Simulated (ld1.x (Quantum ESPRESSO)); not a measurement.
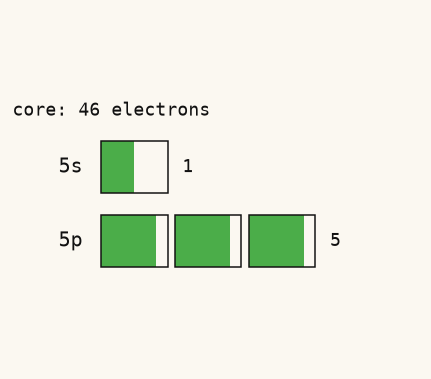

The valence shells of the reference configuration: a box for each of the 2l + 1 orbitals, shaded by the share of the shell that is filled, with the electron count at the right.

## Pseudopotential generation, with input and output: Te

System: tellurium (Te, Z = 52), core [Kr] 4d10, reference valence 5s1 5p5, valence charge 6.
Method: PAW potential, BLYP, fully relativistic, made with ld1.x (Quantum ESPRESSO) 7.5.

## What the run reported

| quantity | value |
| --- | --- |
| outcome | ended with an error |
| hardware | 1 CPU thread, shared host |
| wall time | 0.7 s |

## What went wrong

The generator stopped with the message “new_paw_hamiltonian: negative rho”. In words: the spherical valence density built from the smooth waves and the augmentation charge turned negative at some radius.

## The input
```
 &input
   title='Te', zed=52., rel=2, dft='BLYP', iswitch=3,
   config='[Kr] 4d10 5s1 5p5', rel_dist='average',
   nld=3, rlderiv=2.30, eminld=-3.0, emaxld=5.0, deld=0.02
 /
 &inputp
   pseudotype=3, lpaw=.true., tm=.true., lloc=-1, rcloc=1.75,
   nlcc=.true.,
   which_augfun='BG', rmatch_augfun=1.60,
   file_pseudopw='Te.UPF', file_wfcaegen='ae.wfc', file_wfcncgen='nc.wfc', file_beta='beta', file_chi='chi', file_wfcusgen='us.wfc'
 /
4
5S  1  0   1.00   0.00  1.65  1.95  0.0
5S  1  0   0.00  -0.70  1.65  1.95  0.0
5P  2  1   5.00   0.00  1.95  2.10  0.0
5P  2  1   0.00  -0.15  1.95  2.10  0.0
 &test
   configts(1)='5s1 5p5'
 /
```

Command:
```bash
ld1.x < Te.in > Te.out
```

## Log
```
     Program LD1 v.7.5
     --------------------------- All-electron run ----------------------------

     Te
     dirac relativistic calculation

     atomic number is 52.00
     dft =BLYP   lsd =0 sic =0 latt =0  beta=0.20 tr2=1.0E-14
     Exchange-correlation= BLYP
                           (   1   3   1   3   0   0   0)
     mesh =1245 r(mesh) =  99.36066 a.u. xmin = -7.00 dx = 0.01250
     1 Ry =  13.60569312 eV, c = 137.03599908

     n l j   nl                  e(Ry)          e(Ha)          e(eV)
     Spin orbit split results
     1 0 0.5 1S 1( 2.00)     -2323.5034     -1161.7517    -31612.8739
     2 0 0.5 2S 1( 2.00)      -356.2697      -178.1348     -4847.2959
     2 1 0.5 2P 1( 2.00)      -333.8242      -166.9121     -4541.9099
     2 1 1.5 2P 1( 4.00)      -313.6399      -156.8199     -4267.2882
     3 0 0.5 3S 1( 2.00)       -70.9546       -35.4773      -965.3872
     3 1 0.5 3P 1( 2.00)       -61.7267       -30.8633      -839.8341
     3 1 1.5 3P 1( 4.00)       -57.9657       -28.9829      -788.6641
     4 0 0.5 4S 1( 2.00)       -12.1505        -6.0753      -165.3163
     4 1 0.5 4P 1( 2.00)        -8.9787        -4.4894      -122.1619
     4 1 1.5 4P 1( 4.00)        -8.2622        -4.1311      -112.4133
     3 2 1.5 3D 1( 4.00)       -41.6815       -20.8407      -567.1052
     3 2 2.5 3D 1( 6.00)       -40.8949       -20.4475      -556.4035
     4 2 1.5 4D 1( 4.00)        -3.2034        -1.6017       -43.5851
     4 2 2.5 4D 1( 6.00)        -3.0951        -1.5476       -42.1116
     5 0 0.5 5S 1( 1.00)        -1.1560        -0.5780       -15.7279
     5 1 0.5 5P 1( 1.67)        -0.5080        -0.2540        -6.9120
     5 1 1.5 5P 1( 3.33)        -0.4460        -0.2230        -6.0686
     Averaged results
     1 0     1S 1( 2.00)     -2323.5034     -1161.7517    -31612.8739
     2 0     2S 1( 2.00)      -356.2697      -178.1348     -4847.2959
     2 1     2P 1( 6.00)      -320.3680      -160.1840     -4358.8288
     3 0     3S 1( 2.00)       -70.9546       -35.4773      -965.3872
     3 1     3P 1( 6.00)       -59.2194       -29.6097      -805.7207
     4 0     4S 1( 2.00)       -12.1505        -6.0753      -165.3163
     4 1     4P 1( 6.00)        -8.5011        -4.2505      -115.6628
     3 2     3D 1(10.00)       -41.2095       -20.6048      -560.6842
     4 2     4D 1(10.00)        -3.1385        -1.5692       -42.7010
     5 0     5S 1( 1.00)        -1.1560        -0.5780       -15.7279
     5 1     5P 1( 5.00)        -0.4667        -0.2333        -6.3497

     final scf error:  8.6E-15 reached in  30 iterations

     Etot =  -13594.248122 Ry,   -6797.124061 Ha, -184959.168183 eV

     Ekin =   14377.809732 Ry,    7188.904866 Ha,  195620.067000 eV
     Encl =  -33018.313681 Ry,  -16509.156841 Ha, -449237.043389 eV
     Eh   =    5399.579085 Ry,    2699.789543 Ha,   73465.016025 eV
     Exc  =    -353.323258 Ry,    -176.661629 Ha,   -4807.207820 eV

     normalization and overlap integrals

     s(1S/1S) =  1.000000  <r> =   0.0278  <r2> =    0.0010  r(max) =   0.0178
     s(2S/2S) =  1.000000  <r> =   0.1194  <r2> =    0.0169  r(max) =   0.1014
     s(2P/2P) =  1.000000  <r> =   0.1008  <r2> =    0.0125  r(max) =   0.0780
     s(2P/2P) =  1.000000  <r> =   0.1064  <r2> =    0.0138  r(max) =   0.0830
     s(3S/3S) =  1.000000  <r> =   0.3219  <r2> =    0.1186  r(max) =   0.2934
     s(3P/3P) =  1.000000  <r> =   0.3123  <r2> =    0.1133  r(max) =   0.2791
     s(3P/3P) =  1.000000  <r> =   0.3237  <r2> =    0.1216  r(max) =   0.2897
     s(4S/4S) =  1.000000  <r> =   0.7644  <r2> =    0.6607  r(max) =   0.7038
     s(4P/4P) =  1.000000  <r> =   0.8013  <r2> =    0.7326  r(max) =   0.7216
     s(4P/4P) =  1.000000  <r> =   0.8300  <r2> =    0.7861  r(max) =   0.7492
     s(3D/3D) =  1.000000  <r> =   0.2947  <r2> =    0.1030  r(max) =   0.2372
     s(3D/3D) =  1.000000  <r> =   0.2983  <r2> =    0.1054  r(max) =   0.2402
     s(4D/4D) =  1.000000  <r> =   0.9637  <r2> =    1.0918  r(max) =   0.8076
     s(4D/4D) =  1.000000  <r> =   0.9759  <r2> =    1.1199  r(max) =   0.8177
     s(5S/5S) =  1.000000  <r> =   2.0606  <r2> =    4.8232  r(max) =   1.7749
     s(5P/5P) =  1.000000  <r> =   2.5387  <r2> =    7.4696  r(max) =   2.0622
     s(5P/5P) =  1.000000  <r> =   2.6691  <r2> =    8.2720  r(max) =   2.1679

     ------------------------ End of All-electron run ------------------------

     --------------------- Generating PAW atomic setup --------------------

      Generating local potential from pseudized AE potential:
      Matching radius rcloc =   1.7500

      Local pseudo, rcloc= 1.731 Estimated cut-off energy=     8.32 Ry

      Computing core charge for nlcc:

       r > 1.53 : true rho core
       r < 1.53 : rho core = a sin(br)/r    a=   5.60  b=   1.78

      Integrated core pseudo-charge :   6.14

     Fully relativistic calculation: |psi|^2

     Wfc 5S LC norm =  0.99989638 SC norm =  0.00010039 missing  0.00000323
     Speed at rcutus      0.804 a.u.,  v/c =  0.005864,  (v/c)^2 =  0.00003438

     Wfc 5P LC norm =  0.99993217 SC norm =  0.00006751 missing  0.00000032
     Speed at rcutus      0.807 a.u.,  v/c =  0.005888,  (v/c)^2 =  0.00003467

     Wfc 5P LC norm =  0.99993863 SC norm =  0.00005505 missing  0.00000632
     Speed at rcutus      0.803 a.u.,  v/c =  0.005857,  (v/c)^2 =  0.00003430
      Wfc-us  5S rcutus= 1.962  Estimated cut-off energy=    12.04 Ry
      Wfc-us  5S rcutus= 1.962  Estimated cut-off energy=    12.80 Ry
      Wfc-us  5P rcutus= 2.114  Estimated cut-off energy=    16.81 Ry
      Wfc-us  5P rcutus= 2.114  Estimated cut-off energy=    16.64 Ry
      Wfc-us  5P rcutus= 2.114  Estimated cut-off energy=    17.39 Ry
      Wfc-us  5P rcutus= 2.114  Estimated cut-off energy=    17.08 Ry

     Required augmentation: BG   radius:    1.600000
     Message from routine us2paw:
     WARNING: using Bloechl style augmentation functions is not a good idea, as analytical overlap are not implemented in pwscf: use BESSEL or GAUSS instead.
     Message from routine us2paw:
     WARNING: using Bloechl style augmentation functions is not a good idea, as analytical overlap are not implemented in pwscf: use BESSEL or GAUSS instead.
     Message from routine us2paw:
     WARNING: using Bloechl style augmentation functions is not a good idea, as analytical overlap are not implemented in pwscf: use BESSEL or GAUSS instead.
     Message from routine us2paw:
     WARNING: using Bloechl style augmentation functions is not a good idea, as analytical overlap are not implemented in pwscf: use BESSEL or GAUSS instead.
     Message from routine us2paw:
     WARNING: using Bloechl style augmentation functions is not a good idea, as analytical overlap are not implemented in pwscf: use BESSEL or GAUSS instead.
     Message from routine us2paw:
     WARNING: using Bloechl style augmentation functions is not a good idea, as analytical overlap are not implemented in pwscf: use BESSEL or GAUSS instead.
     Message from routine us2paw:
     WARNING: using Bloechl style augmentation functions is not a good idea, as analytical overlap are not implemented in pwscf: use BESSEL or GAUSS instead.
     Message from routine us2paw:
     WARNING: using Bloechl style augmentation functions is not a good idea, as analytical overlap are not implemented in pwscf: use BESSEL or GAUSS instead.
     Message from routine us2paw:
     WARNING: using Bloechl style augmentation functions is not a good idea, as analytical overlap are not implemented in pwscf: use BESSEL or GAUSS instead.
     Message from routine us2paw:
     WARNING: using Bloechl style augmentation functions is not a good idea, as analytical overlap are not implemented in pwscf: use BESSEL or GAUSS instead.
     Message from routine us2paw:
     WARNING: using Bloechl style augmentation functions is not a good idea, as analytical overlap are not implemented in pwscf: use BESSEL or GAUSS instead.
     Message from routine us2paw:
     WARNING: using Bloechl style augmentation functions is not a good idea, as analytical overlap are not implemented in pwscf: use BESSEL or GAUSS instead.
     Message from routine us2paw:
     WARNING: using Bloechl style augmentation functions is not a good idea, as analytical overlap are not implemented in pwscf: use BESSEL or GAUSS instead.
     Message from routine us2paw:
     WARNING: using Bloechl style augmentation functions is not a good idea, as analytical overlap are not implemented in pwscf: use BESSEL or GAUSS instead.
     Message from routine us2paw:
     WARNING: using Bloechl style augmentation functions is not a good idea, as analytical overlap are not implemented in pwscf: use BESSEL or GAUSS instead.
     Message from routine us2paw:
     WARNING: using Bloechl style augmentation functions is not a good idea, as analytical overlap are not implemented in pwscf: use BESSEL or GAUSS instead.
     Message from routine us2paw:
     WARNING: using Bloechl style augmentation functions is not a good idea, as analytical overlap are not implemented in pwscf: use BESSEL or GAUSS instead.
     Message from routine us2paw:
     WARNING: using Bloechl style augmentation functions is not a good idea, as analytical overlap are not implemented in pwscf: use BESSEL or GAUSS instead.
     Message from routine us2paw:
     WARNING: using Bloechl style augmentation functions is not a good idea, as analytical overlap are not implemented in pwscf: use BESSEL or GAUSS instead.
     Message from routine us2paw:
     WARNING: using Bloechl style augmentation functions is not a good idea, as analytical overlap are not implemented in pwscf: use BESSEL or GAUSS instead.
     Message from routine us2paw:
     WARNING: using Bloechl style augmentation functions is not a good idea, as analytical overlap are not implemented in pwscf: use BESSEL or GAUSS instead.
     Message from routine us2paw:
     WARNING: using Bloechl style augmentation functions is not a good idea, as analytical overlap are not implemented in pwscf: use BESSEL or GAUSS instead.
     Gaussians generated with zeta:    11.024475

 %%%%%%%%%%%%%%%%%%%%%%%%%%%%%%%%%%%%%%%%%%%%%%%%%%%%%%%%%%%%%%%%%%%%%%%%%%%%%%
     Error in routine new_paw_hamiltonian (1):
     negative rho
 %%%%%%%%%%%%%%%%%%%%%%%%%%%%%%%%%%%%%%%%%%%%%%%%%%%%%%%%%%%%%%%%%%%%%%%%%%%%%%

     stopping ...
```

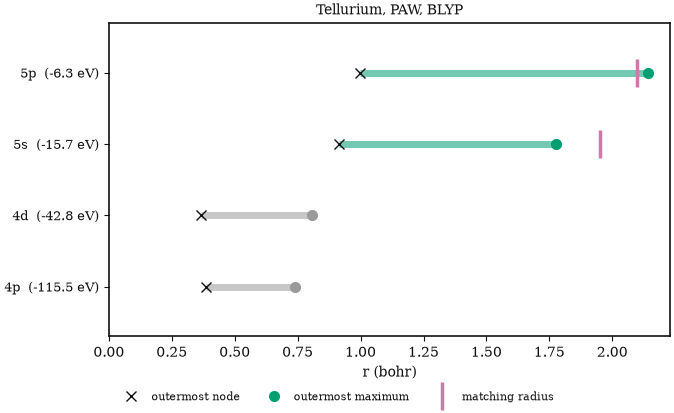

Outer shells of the all-electron reference atom: each bar runs from the outermost node (or the nucleus) to the outermost maximum of u(r); the tick is the radius chosen for the pseudo-wave. Shells without a tick have no pseudo-wave of their own. Levels, nodes and maxima are from ld1.x, scalar-relativistic.

- Radii against the shells: 5s: 1.95 bohr, outside the maximum; 5p: 2.10 bohr, between node and maximum.
